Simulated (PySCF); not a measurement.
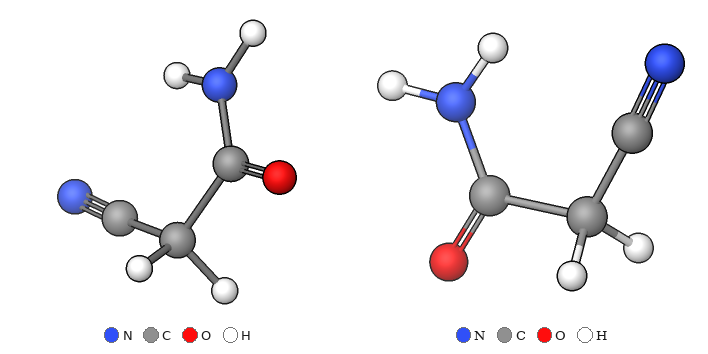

The same structure drawn twice, from different directions.

Computed geometry: PBE0-D3(BJ)/def2-SVP optimisation. No frequency run is at hand to confirm it as a minimum.

Identify the structure.

It has 10 atoms: 3 carbon, 4 hydrogen, 2 nitrogen and 1 oxygen (C3H4N2O). Its SMILES string is `N#CCC(N)=O`. It has no ring. Among its groups: amide, nitrile. Coordination: 1 C linear; 1 C tetrahedral; 1 C trigonal planar; 1 N trigonal planar.

More results for the same structure follow; atom numbers are the same in all pictures, views and colours differ.

### Geometry

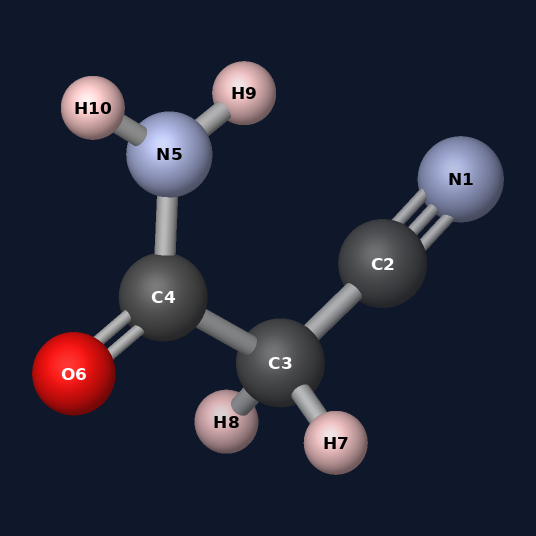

The atoms are numbered. No frequency run is at hand to confirm it as a minimum.

What are the angles N1–C2–C3, C2–C3–C4, C2–C3–H7, C4–C3–H7, C3–C4–N5, C3–C4–O6, N5–C4–O6, C4–N5–H9, C4–N5–H10?

| angle | degrees |
| --- | --- |
| N1–C2–C3 | 176.8 |
| C2–C3–C4 | 115.9 |
| C2–C3–H7 | 110.0 |
| C4–C3–H7 | 107.0 |
| C3–C4–N5 | 116.1 |
| C3–C4–O6 | 119.2 |
| N5–C4–O6 | 124.7 |
| C4–N5–H9 | 122.5 |
| C4–N5–H10 | 118.0 |

### Quadrupole coupling

No frequency run is at hand to confirm it as a minimum. Electric field gradients from the ground-state density, PBE0/pcSseg-1 in tetrahydrofuran (IEF-PCM) (PySCF 2.14.0), non-relativistic apart from any core potentials.

Give the largest field-gradient component, the quadrupole coupling constant and the asymmetry for 14N at N1 (Q = 20.44 mb), 14N at N5 (Q = 20.44 mb), 17O at O6 (Q = −25.6 mb), 2H at H7 (Q = 2.86 mb), 2H at H9 (Q = 2.86 mb), 2H at H10 (Q = 2.86 mb).

| atom | V_zz (a.u.) | e²qQ/h (MHz) | η |
| --- | --- | --- | --- |
| N1 | −0.888 | −4.26 | 0.10 |
| N5 | −0.853 | −4.10 | 0.14 |
| O6 | −1.503 | 9.04 | 0.15 |
| H7 | 0.280 | 0.188 | 0.04 |
| H9 | 0.386 | 0.260 | 0.21 |
| H10 | 0.395 | 0.265 | 0.17 |

### NMR shielding

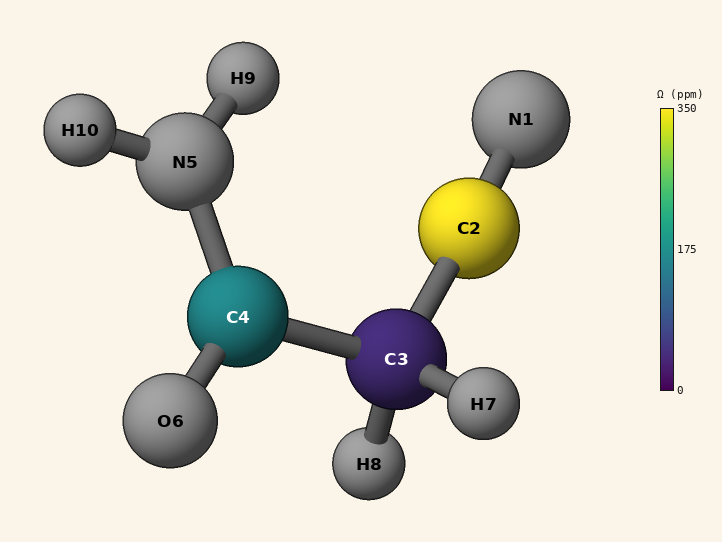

The C atoms are coloured by the span of their shielding tensor. No frequency run is at hand to confirm it as a minimum. Level of theory: GIAO PBE0/pcSseg-1 NMR shielding, non-relativistic, IEF-PCM tetrahydrofuran (PySCF 2.14.0). Principal shieldings σ11 ≤ σ22 ≤ σ33, span Ω = σ33 − σ11, skew κ = 3(σiso − σ22)/Ω.

**Which C atom has the most anisotropic shielding?**

C2, with a span of 350 ppm.

Give the shielding tensors of the C atoms.

```tsv
atom	σ11	σ22	σ33	σiso	Ω	κ
C2	−59.1	−55.1	290.6	58.8	349.7	0.98
C3	138.2	157.7	184.1	160.0	45.9	0.15
C4	−69.8	35.4	96.0	20.6	165.8	−0.27
```

Shieldings and span in ppm.

### Excitation

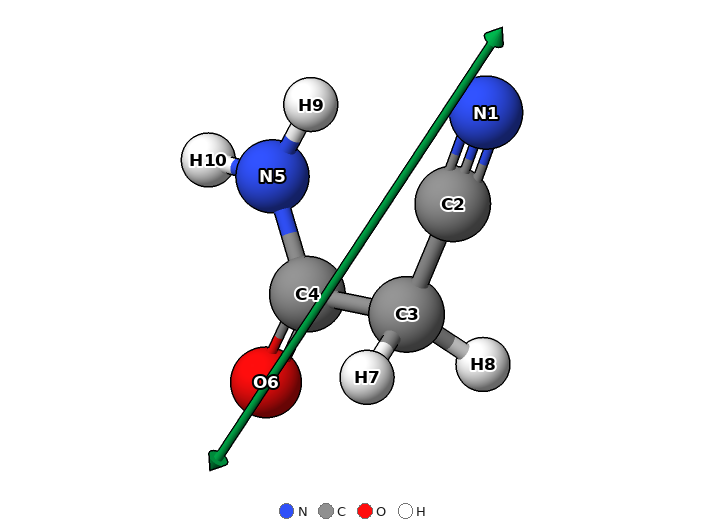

The double arrow shows the direction of the transition dipole to excited singlet state 2 (its length means nothing). No frequency run is at hand to confirm it as a minimum. Properties computed with TDDFT B3LYP/def2-SVPD, vertical, gas phase, core orbitals frozen in the response (PySCF 2.14.0).

**How is the transition polarised?**

Nearly parallel to the C4–O6 bond.

**Where does the transition lie, and how strong is it?**

6.86 eV (181 nm), oscillator strength 0.015, mainly HOMO → LUMO+1 (weight 0.77); transition dipole 0.77 D.

### Charges

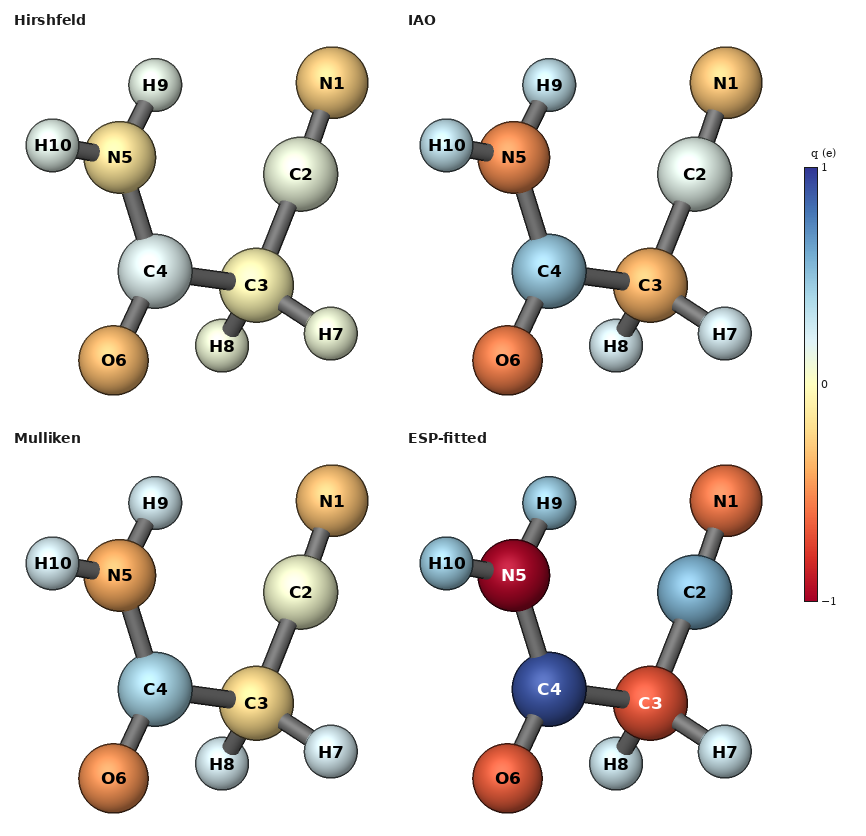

Atomic charges of one calculation by 4 schemes, on one colour scale. No frequency run is at hand to confirm it as a minimum. Method: PBE0/pcSseg-1 in tetrahydrofuran (IEF-PCM) (PySCF 2.14.0).

**Which scheme gives the most polar picture (largest mean size of the charges)?**

The ESP-fitted charges are the largest in size here, and the Hirshfeld charges the smallest.

**On which atom do the schemes disagree most?**

On N5 (from −0.98 to −0.15 e).

List the charges (e), one line for each set of equivalent atoms.

```csv
atom,Hirshfeld,IAO,Mulliken,ESP-fitted
N1,−0.26,−0.29,−0.31,−0.56
C2,0.10,0.16,0.06,0.54
C3,−0.04,−0.36,−0.21,−0.68
C4,0.19,0.46,0.41,0.90
N5,−0.15,−0.49,−0.39,−0.98
O6,−0.33,−0.53,−0.47,−0.64
"H7, H8",0.09,0.22,0.22,0.25
H9,0.14,0.30,0.24,0.46
H10,0.16,0.31,0.23,0.45
```

Mulliken values depend strongly on the basis set and can even reverse the polarity of a bond.

Wall times with 10 atoms in the input: PBE0/pcSseg-1 NMR shielding, 24 s; TDDFT B3LYP/def2-SVPD, 45 s; PBE0-D3(BJ)/def2-SVP geometry optimisation, 80 s. They ran on one thread (processor not recorded). Each time covers all that its run computed.
